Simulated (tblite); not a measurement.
# GFN2-xTB run of C3H5F (SMILES C/C=C/F)

What is the energy change on altering one bond length of C3H5F at GFN2-xTB? 

The results are computed with tblite 0.8.0.

14 further runs of the same task are left out: 14 set aside as unsound or not needed.

### 1 Starting point

The species is C3H5F (9 atoms), meant as a singlet with charge 0. As SMILES, `C/C=C/F`. The coordinates come from a PBE0-D4/def2-TZVP relaxation.

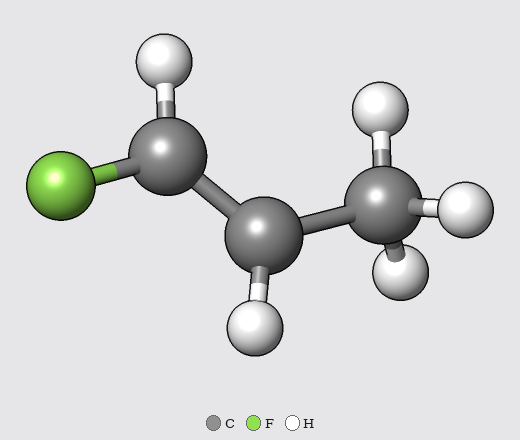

Viewed from a chosen angle; carbon grey, fluorine green, hydrogen white.

### 2 Energy and forces at GFN2-xTB

run.py

```python
import json
import numpy as np
from tblite.interface import Calculator
from tblite.interface import symbols_to_numbers

geometry = """
C     -0.482600     1.041700    -0.078600
C      0.190700    -0.232400    -0.454700
C      0.503900    -1.168300     0.420300
F      1.110100    -2.308100     0.061300
H     -1.439100     1.150700    -0.598200
H     -0.675100     1.090900     0.995000
H      0.129000     1.906700    -0.351600
H      0.437900    -0.404300    -1.498400
H      0.313700    -1.123300     1.487600
"""
lines = [l.split() for l in geometry.strip().splitlines()]
symbols = [l[0] for l in lines]
numbers = np.array(symbols_to_numbers(symbols))
positions = np.array([l[1:4] for l in lines], float) / 0.529177210903

xtb = Calculator("GFN2-xTB", numbers, positions, charge=0, uhf=0)
xtb.set("verbosity", 0)
xtb.set("accuracy", 0.1)
xtb.add("spin-polarization", 1.0)
result = xtb.singlepoint()

print(f"Total energy: {result.get('energy') * 627.5095:.8f} kcal/mol")
eps = np.atleast_2d(result.get("orbital-energies")) * 27.211386
occ = np.atleast_2d(result.get("orbital-occupations"))
filled = occ.sum(axis=0) if eps.shape[0] == 1 else occ[0]
homo = np.nonzero(filled > 0.5)[0].max()
print(f"HOMO {eps[0, homo]:.4f} eV")
if homo + 1 < eps.shape[1]:
    print(f"LUMO {eps[0, homo + 1]:.4f} eV, gap {eps[0, homo + 1] - eps[0, homo]:.4f} eV")
mu = result.get("dipole") * 2.541746
print(f"Dipole moment: {np.linalg.norm(mu):.4f} D, components " + " ".join(f"{c:.4f}" for c in mu))
q = result.get("charges")
g = result.get("gradient")
print("atom     charge      dE/dx        dE/dy        dE/dz   (Eh/bohr)")
for i, s in enumerate(symbols):
    print(f"{s:<2}{i + 1:<3} {q[i]:9.4f} {g[i, 0]:12.7f} {g[i, 1]:12.7f} {g[i, 2]:12.7f}")
print(f"gradient norm {np.linalg.norm(g):.6f} Eh/bohr")
out = {k: np.asarray(result.get(k)).tolist() for k in ("energy", "gradient", "charges", "dipole", "orbital-energies", "orbital-occupations")}
out.update(symbols=symbols, positions=(positions * 0.529177210903).tolist())
json.dump(out, open("results.json", "w"))
```

The run is started by

```console
$ python run.py
```

The log of the run:

```text
Total energy: -8579.15541858 kcal/mol
HOMO -11.0710 eV
LUMO -5.8314 eV, gap 5.2397 eV
Dipole moment: 2.4382 D, components -1.0881 2.1634 0.2840
atom     charge      dE/dx        dE/dy        dE/dz   (Eh/bohr)
C 1     -0.1059    0.0024115   -0.0046915   -0.0009695
C 2     -0.0494   -0.0010077    0.0015319    0.0017091
C 3      0.1124    0.0029494   -0.0047170   -0.0042583
F 4     -0.2212   -0.0016632    0.0031347    0.0010316
H 5      0.0557   -0.0027771    0.0018540   -0.0000854
H 6      0.0448   -0.0012357    0.0017521    0.0025217
H 7      0.0557    0.0002423    0.0033289    0.0003920
H 8      0.0614    0.0018550   -0.0029942   -0.0027069
H 9      0.0466   -0.0007745    0.0008011    0.0023657
gradient norm 0.012560 Eh/bohr
```

Wall time 0.23 s (1 thread of Intel Xeon at 2.70GHz, shared host).

### 3 The distorted shape at the same level

calc.py

```python
"""GFN2-xTB energy and gradient with ASE"""
import json
import numpy as np
from ase import Atoms
from ase.units import Bohr
from tblite.ase import TBLite
from ase.units import kJ, mol as mol_
from ase.units import Debye

atoms = Atoms(["C", "C", "C", "F", "H", "H", "H", "H", "H"], positions=Bohr * np.array([
    [-1.836612, 0.660803, 0.264195],
    [-0.564259, -1.746897, -0.446531],
    [0.027603, -3.515492, 1.206979],
    [1.173155, -5.669401, 0.528568],
    [-3.644135, 0.866783, -0.717707],
    [-2.200384, 0.753778, 2.293005],
    [0.243775, 3.603141, -0.664428],
    [-0.097119, -2.071741, -2.418838],
    [-0.331823, -3.430454, 3.223884],
]))
start = atoms.get_positions()

atoms.calc = TBLite(
    method="GFN2-xTB",
    multiplicity=1,
    accuracy=0.1,
    spin_polarization=1.0,
    verbosity=0,
)
print(f"Potential energy: {atoms.get_potential_energy() / (kJ / mol_):.6f} kJ/mol")
print(f"Dipole: {np.linalg.norm(atoms.get_dipole_moment()) / Debye:.4f} D")
for a, q in zip(atoms, atoms.get_charges()):
    print(f"{a.symbol}{a.index + 1} {q:+.4f}")
print("Forces (eV/angstrom):")
for a, F in zip(atoms, atoms.get_forces()):
    print(f"{a.symbol:<2} {F[0]:11.6f} {F[1]:11.6f} {F[2]:11.6f}")
json.dump(dict(energy=atoms.get_potential_energy(), forces=atoms.get_forces().tolist(), dipole=atoms.get_dipole_moment().tolist(), charges=atoms.get_charges().tolist(),
               symbols=atoms.get_chemical_symbols(), start=start.tolist(), final=atoms.positions.tolist()), open("results.json", "w"))
```

The run is started by

```console
$ python calc.py
```

The log of the run:

```text
Potential energy: -35596.255956 kJ/mol
Dipole: 1.7705 D
C1 -0.0508
C2 -0.0448
C3 +0.1221
F4 -0.2063
H5 +0.0652
H6 +0.0524
H7 -0.0640
H8 +0.0719
H9 +0.0542
Forces (eV/angstrom):
C     0.914196    0.275110   -0.506825
C    -0.219358    1.454244   -0.372686
C     0.179792   -0.068519    0.572051
F    -0.073975   -0.035925   -0.034746
H     0.670985    0.548608   -0.270302
H     0.487028    0.419283   -0.246293
H    -1.876834   -2.662727    0.835729
H    -0.129739    0.124729    0.122085
H     0.047904   -0.054803   -0.099012
```

Run time: 0.36 s. Hardware: 1 thread of Intel Xeon at 2.70GHz, shared host.

### 4 Outcome

At GFN2-xTB:

```
                                                         quantity         value
                                        first shape: total energy  -13.67175 Eh
                                       first shape: dipole moment        2.44 D
                                         first shape: HOMO energy     -11.07 eV
                                         first shape: LUMO energy      -5.83 eV
                                       first shape: HOMO–LUMO gap       5.24 eV
                            first shape: largest force on an atom    0.360 eV/Å
                                    distorted shape: total energy  -13.55790 Eh
                                   distorted shape: dipole moment        1.77 D
                        distorted shape: largest force on an atom    3.363 eV/Å
energy change with the C1–H7 bond stretched from 1.094 to 1.969 Å      3.098 eV
```

With the C1–H7 bond stretched from 1.094 to 1.969 Å the energy rises by 3.10 eV (71 kcal/mol). The first shape isn't relaxed at this level, so the change isn't measured from a minimum. The largest force (first shape) is 0.36 eV/Å: the shape isn't a stationary point for this species at this level. Mulliken charges (distorted shape) run from -0.21 on F4 to +0.12 on C3.
